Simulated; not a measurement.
## CrSO: geometry relaxation (part 2 of 2)

CrSO (slab, 3 atoms in the cell); DFT, PBEsol, plane waves, PAW, no spin polarisation; cutoff 420 eV, 12×12×1 k-mesh, Fermi–Dirac smearing of 0.02 eV. The geometry comes from this level: PBE.

Geometry of the input (Å; fractional positions):
```
2.9205  0.0000  0.0000
-1.4602  2.5292  0.0000
0.0000  0.0000  29.0441
Cr 0.0000  0.0000  0.3176
O  0.3333  0.6667  0.3490
S  0.6667  0.3333  0.2631
```

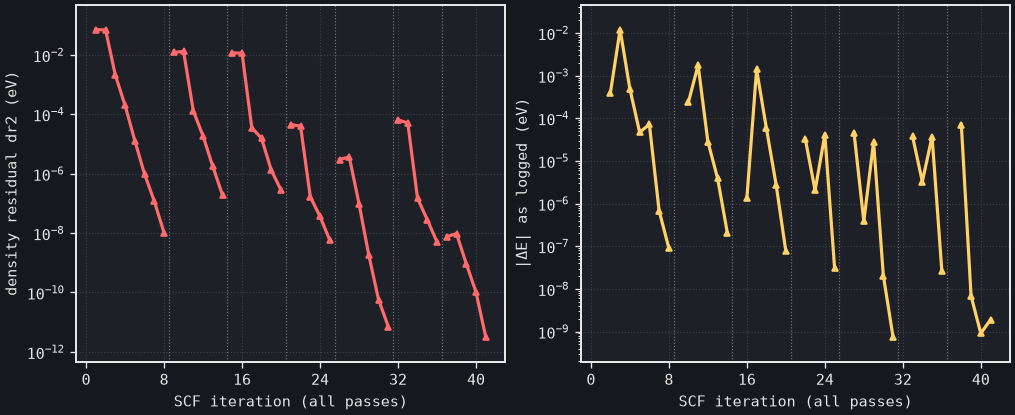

**Figure 1.** Convergence of the self-consistent field: density residual dr2 and size of the energy change against the SCF iteration. The dotted lines part the SCF passes of the relaxation: geometry steps, rejected trials and re-solves on a re-selected basis. The 7 passes take 5 to 8 iterations each, 41 in all.

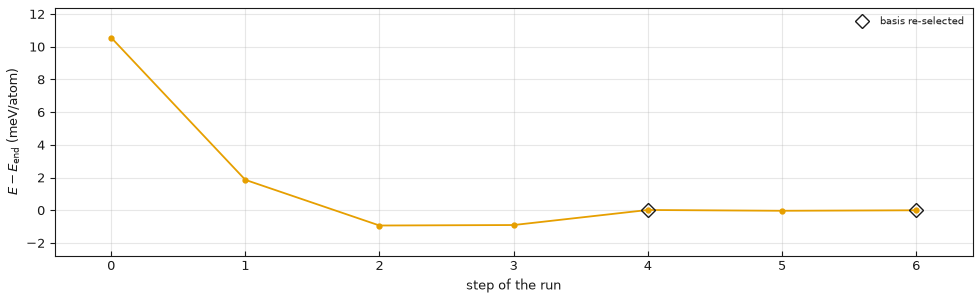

**Figure 2.** Progress of the relaxation, step by step (the first geometry is step 0 here and step 1 in the log).

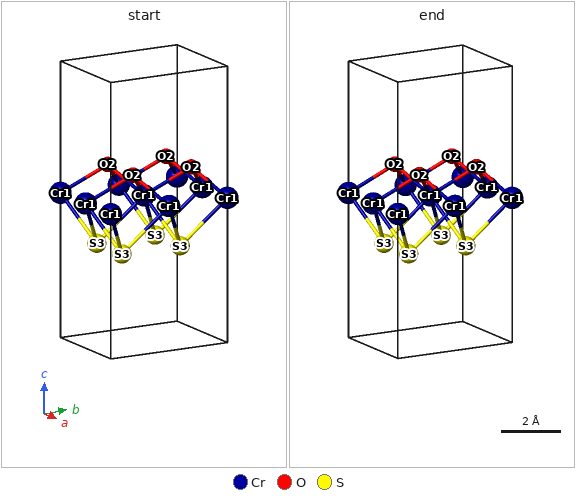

**Figure 3.** Before (left) and after (right) the relaxation, at one scale (ball-and-stick view of the 2 × 2 repeat of the cell, with the vacuum cut short, seen slightly off an axis). The energy falls by 10.6 meV per atom in 4 geometry steps. The largest force component goes from 0.39 to 0.0024 eV/Å. The largest move relative to the cell is that of O2, 0.010 Å. By element the largest moves are O 0.010 Å, Cr 0.005 Å, S 0.005 Å. In the plane the drawn cell goes a 5.841 → 5.724 Å (−2.0 %), b 5.841 → 5.724 Å (−2.0 %). Among the contacts that change: Cr1–S3 2.313 → 2.289 Å, Cr1–O2 1.917 → 1.894 Å. The energy change given includes the shifts at the re-selections in mid-walk, which come without any move. A last SCF at the same geometry on a re-selected plane-wave basis shifts the energy by +0.0 meV per atom. (Atoms are counted from 1 in the order of the input.)

```
basis re-selected at this cell: Δ(F+E_penalty+E_count) = +8.861e-5 eV, ΔP = -0.002 N/m vs the last step (what re-selecting the basis moved, of the pressure what is left beyond the Pulay correction that the steps carried, after the strain that the cell walked since its last selection, with what the two solves' SCF thresholds leave and, on support functions, any second-order correction that the steps lacked; it is no measure of the basis error at this ecutwfc). This SCF's stress stands 2.27e-3 N/m from its target on what of the cell is left free (relax.cell.stress_2d_tol is 5.00e-2 N/m) and its largest allowed force component is 2.41e-3 eV/Å (relax.f_tol is 5.00e-3 eV/Å): within both
WARN: The output density's exchange-correlation potential varies sharply where the density is thin. Do not read a vacuum level from v_tot or v_xc, or from such a field of the output density. On a cell that repeats whose density bears no net charge and no dipole along the vacuum's axis use v_es (v_loc + v_h of the components); under efield.dipole_correction with no amplitude use v_es + v_field, which holds any external_charges[].barrier, or the levels of the report's work_function block, which leave it out; under a non-zero efield.amplitude the vacuum is tilted and has no level; on a cell that repeats and bears such a dipole with no correction it is tilted too, and efield.dipole_correction with no amplitude gives each side of its ramp a level where efield: is served; in a cell that repeats whose density bears a net charge (total_charge, or a fill off its count) it is curved and has none; of a slab under crystal.periodic whose density bears no net charge use v_es, which has a level on each side, short of where the two are joined; of another it falls or rises all the way out and has none; of a slab beside external_charges read slab_vacuum_level instead, which it has where they leave it neutral. The grid or the basis barely resolves most such structure, and the values can differ between equally converged runs; as a rule a tighter scf.convergence.dr2_threshold does not remove it. Where the density itself ripples (under the LDA too) a higher basis.ecutwfc lessens it. The files hold the spikes' plane waves up to the density's cutoff. Files: v_tot_of_output_density and the like, and their columns of v_z.tsv (output.write_potential); v_xc_of_output_density and the like, and their columns of v_comp_z.tsv (output.write_potential_components). Measured: with its Gaussian average of σ = 0.25 Å subtracted twice, the exchange-correlation potential is over 0.1 eV at 3 of the grid points where the equally averaged density (valence and model cores) is under 1e-3 e/Å³, and 0.102 eV at the most among them, at an averaged density of 2.9e-7 e/Å³. The input density's (outcome.potential() and, of a run that writes arrays, v_tot and v_xc) is over 0.1 eV, so measured, at 6 points of its own thin density, 0.138 eV at the most. See output.write_potential in the manual, Limitations
SCF converged after 5 iterations
Free energy (F): -4795.567956 eV
Harris-Foulkes:  -4795.567956 eV  (|F-HF|=4.46e-11)
Internal energy: -4795.567528 eV  (E = F + TS)
E sigma→0 (E₀):  -4795.567742 eV
Entropy (-TS):   -0.000429 eV (-0.143 meV/atom)
Fermi energy:    -5.433747 eV
--- Per-component energies (eV) ---
  E_band       = -674.376437
  E_kinetic    = 624.406920
  E_local      = -54898.997471  (includes V_loc(G=0)·N_el)
  E_nonlocal   = 156.679828
  E_hartree    = 27039.523389
  E_xc         = -307.823017
  E_vxc        = -358.741865  (∫ρ·V_xc dr)
  E_paw        = -1902.054969  (= ΣΔE_a)
  E_vpaw       = -276.773438  (= ΣTr[D̂ρ^β])
  E_aug_tail   = 0.002805  (compensation charges beyond the density's cutoff)
  E_ewald      = 24492.437750
  E_core_change = 0.257237  (= ΣΔE_core)
  E_smearing   = -0.000429  (= −TS)
  E_closure    = 0.000000  (closes the sum)
  Σ components = -4795.567956   (vs F -4795.567956, Δ=0.00e0)
--- Forces (eV/Å), atoms counted from 1 ---
  atom   1  Cr     0.00000000    -0.00000000    -0.00241069
  atom   2  O     -0.00000000     0.00000000     0.00148036
  atom   3  S     -0.00000000     0.00000000     0.00093057
  max |Σ_I F_I| component: 2.38e-7 eV/Å
--- 2D stress c σ (N/m, compression-positive) ---
       -0.002273      -0.000000       0.000000
       -0.000000      -0.002273      -0.000000
        0.000000      -0.000000      -0.000000
  P = ½ c Tr σ = -0.0023 N/m
--- Band table (eV; the first three rows and the last of 19) ---
  k-point 0: bands = ["-77.8885", "-49.3148", "-49.2823", "-49.2823", "-25.1791", "-21.1072", "-12.3236", "-10.9447", "-10.9447", "-9.3805", "-6.3385", "-6.3385", "-5.2909", "-5.2909", "-5.2206", "-2.1122", "-2.1122"]
  k-point 1: bands = ["-77.8862", "-49.3131", "-49.2997", "-49.2865", "-25.1248", "-21.0007", "-12.2262", "-11.1320", "-10.9005", "-9.1760", "-6.7800", "-6.5879", "-5.7189", "-5.0930", "-4.8150", "-2.5319", "-2.2215"]
  k-point 2: bands = ["-77.8798", "-49.3556", "-49.3001", "-49.2981", "-24.9800", "-20.6816", "-12.0062", "-11.3984", "-10.7905", "-8.8612", "-7.9811", "-6.9964", "-5.9362", "-4.8493", "-4.6847", "-3.1815", "-2.4332"]
  k-point 18: bands = ["-77.8489", "-49.4946", "-49.4617", "-49.2545", "-24.3727", "-18.0075", "-12.0392", "-11.8451", "-11.5287", "-10.0809", "-9.6091", "-9.4072", "-5.5519", "-5.4334", "-5.2422", "-3.8142", "-2.0431"]
  the weakly bound empty levels are not read free of the cell's end (no_gap_told)
--- Relaxed structure (5 steps of the walk, 5 accepted, 2 SCFs on fresh bases) ---
  F+E_penalty+E_count = -4795.56795648 eV   max|allowed force component| = 2.411e-3 eV/Å   (the final SCF, on the basis selected at the relaxed cell)
  cell:  # Å, volume = 206.0498 Å³
    - [2.862145932075864, -2.829099398949567e-11, 3.9709854040821884e-83]
    - [-1.4310729660134314, 2.478691086530134, -8.23315349973252e-83]
    - [3.949135357129345e-82, -7.174481821793174e-82, 29.0441106616]
  atoms:
    - { symbol: Cr, position: [-9.815833629970767e-21, -3.6633189825691786e-20, 0.3174176960570012] }
    - { symbol: O, position: [0.33333333333333326, 0.6666666666666666, 0.3493025136038296] }
    - { symbol: S, position: [0.6666666666666667, 0.3333333333333333, 0.2629002670391691] }
```

**Trajectory as extended XYZ (Å, eV, eV/Å), 7 frames, from step=1 to step=7**
```
3
Lattice="2.9205 0.0000 0.0000 -1.4602 2.5292 0.0000 0.0000 0.0000 29.0441" Properties=species:S:1:pos:R:3:forces:R:3 step=1 energy=-4795.53627
Cr    0.0000    0.0000    9.2241    0.0000   0.0000   0.0420
O     0.0000    1.6861   10.1352    0.0000   0.0000  -0.3878
S     1.4602    0.8431    7.6407    0.0000   0.0000   0.3458
3
Lattice="2.8909 0.0000 0.0000 -1.4454 2.5036 0.0000 0.0000 0.0000 29.0441" Properties=species:S:1:pos:R:3:forces:R:3 step=2 energy=-4795.56237
Cr    0.0000    0.0000    9.2211    0.0000   0.0000   0.0364
O     0.0000    1.6690   10.1385    0.0000   0.0000  -0.1722
S     1.4454    0.8345    7.6404    0.0000   0.0000   0.1360
3
Lattice="2.8622 0.0000 0.0000 -1.4311 2.4788 0.0000 0.0000 0.0000 29.0441" Properties=species:S:1:pos:R:3:forces:R:3 step=3 energy=-4795.57075
Cr    0.0000    0.0000    9.2195    0.0000   0.0000  -0.0148
O     0.0000    1.6525   10.1447    0.0000   0.0000   0.0130
S     1.4311    0.8263    7.6359    0.0000   0.0000   0.0018
3
Lattice="2.8640 0.0000 0.0000 -1.4320 2.4803 0.0000 0.0000 0.0000 29.0441" Properties=species:S:1:pos:R:3:forces:R:3 step=4 energy=-4795.57066
Cr    0.0000    0.0000    9.2192    0.0000   0.0000   0.0007
O     0.0000    1.6535   10.1441    0.0000   0.0000   0.0009
S     1.4320    0.8268    7.6367    0.0000   0.0000  -0.0016
3
Lattice="2.8640 0.0000 0.0000 -1.4320 2.4803 0.0000 0.0000 0.0000 29.0441" Properties=species:S:1:pos:R:3:forces:R:3 step=5 energy=-4795.56790
Cr    0.0000    0.0000    9.2192    0.0000   0.0000   0.0014
O     0.0000    1.6535   10.1441    0.0000   0.0000   0.0004
S     1.4320    0.8268    7.6367    0.0000   0.0000  -0.0018
3
Lattice="2.8621 0.0000 0.0000 -1.4311 2.4787 0.0000 0.0000 0.0000 29.0441" Properties=species:S:1:pos:R:3:forces:R:3 step=6 energy=-4795.56804
Cr    0.0000    0.0000    9.2191    0.0000   0.0000  -0.0024
O     0.0000    1.6525   10.1452    0.0000   0.0000   0.0015
S     1.4311    0.8262    7.6357    0.0000   0.0000   0.0010
3
Lattice="2.8621 0.0000 0.0000 -1.4311 2.4787 0.0000 0.0000 0.0000 29.0441" Properties=species:S:1:pos:R:3:forces:R:3 step=7 energy=-4795.56796
Cr    0.0000    0.0000    9.2191    0.0000   0.0000  -0.0024
O     0.0000    1.6525   10.1452    0.0000   0.0000   0.0015
S     1.4311    0.8262    7.6357    0.0000   0.0000   0.0009
```

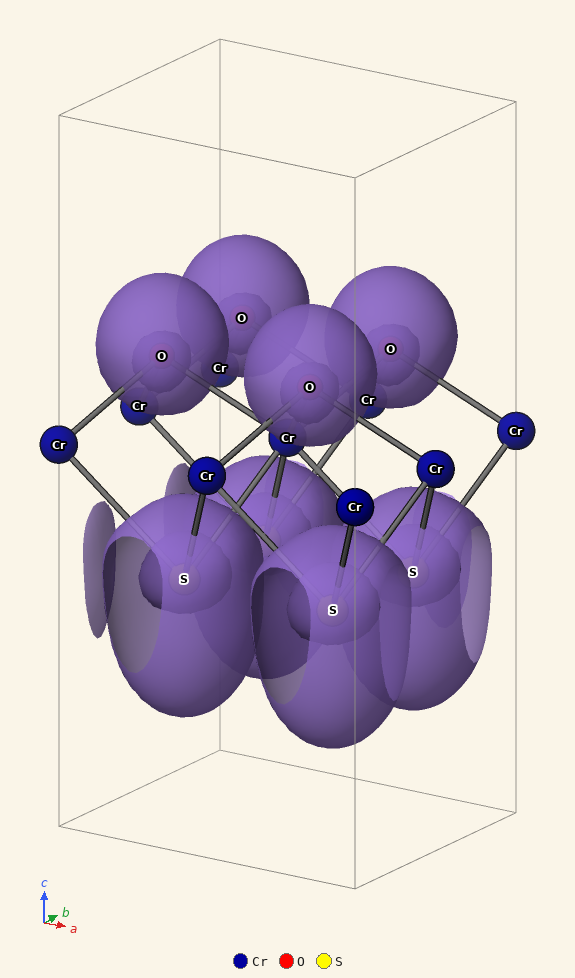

**Figure 4.** Isosurface of the electron localisation function at 0.7 (purple), seen slightly off an axis. Core shells and regions of very low density are left out. Sticks mark near contacts. Counts are for one cell; the picture repeats the cell along the surface.  Values along some short contacts: Cr–O (1.89 Å): the ELF is about 0.20 at the midpoint. Cr–S (2.29 Å): the ELF is about 0.45 at the midpoint. In a PAW calculation such maps are meaningful between the atoms, not at the nuclei.

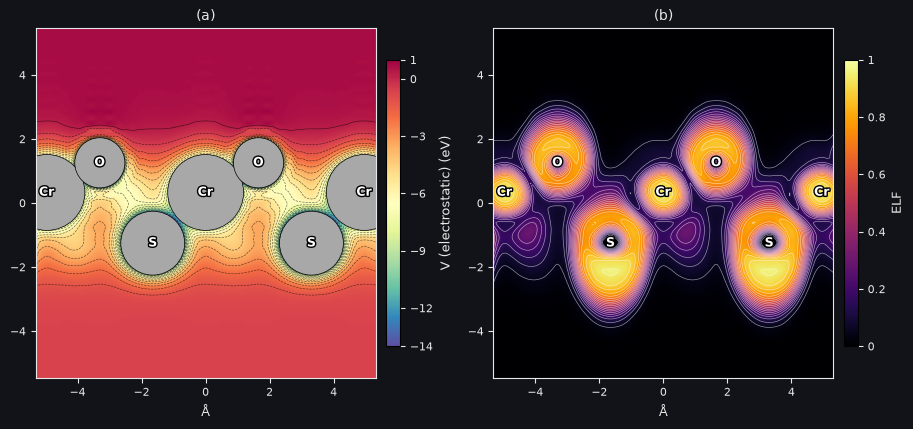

**Figure 5.** (a) electrostatic potential energy of an electron; (b) electron localisation function on the (110) plane of the calculation cell, a cut from vacuum to vacuum. Grey discs, where drawn, cover atomic cores. Cr–O (1.89 Å): the ELF is about 0.20 at the midpoint. Cr–S (2.29 Å): the ELF is about 0.45 at the midpoint. The strong features right at Cr lie inside the PAW spheres (semicore, d or f shells) and say nothing about bonding.

The PBEsol relaxation behind this (3 atoms in its input) took 16 s on 4 threads of Arm Neoverse V2, with a peak memory of 0.5 GiB. The command was `dft run input.yaml --threads 4 --pin off --max-ram 5529MiB --backend cpu --events-out ev --progress --plain --runs-dir out`. The host was shared with other jobs. The program was a development build.
